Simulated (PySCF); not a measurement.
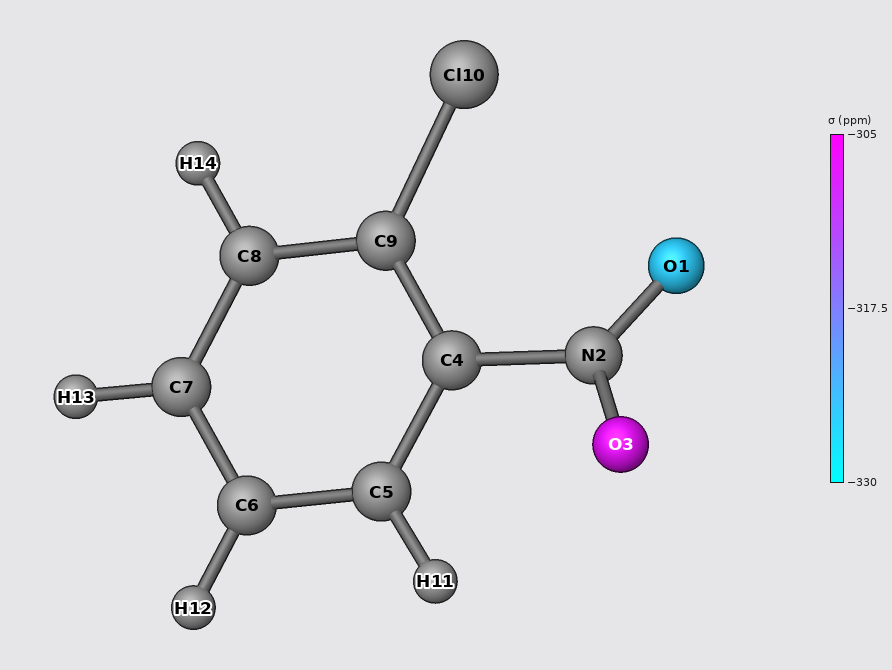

Atoms are coloured by their isotropic NMR shieldings (O only, the others grey). The geometry was computed by an optimisation with GFN2-xTB. No frequency run is at hand to confirm it as a minimum. Level of theory: GIAO PBE0/pcSseg-1 NMR shielding, non-relativistic, gas phase (PySCF 2.14.0).

List the isotropic NMR shieldings of the O atoms.

```
atom  σ (ppm)
  O1   −325.3
  O3   −306.9
```

Run time: the PBE0/pcSseg-1 NMR shielding run behind this (14 atoms in its input) took 26 s (wall time) on one thread (processor not recorded).
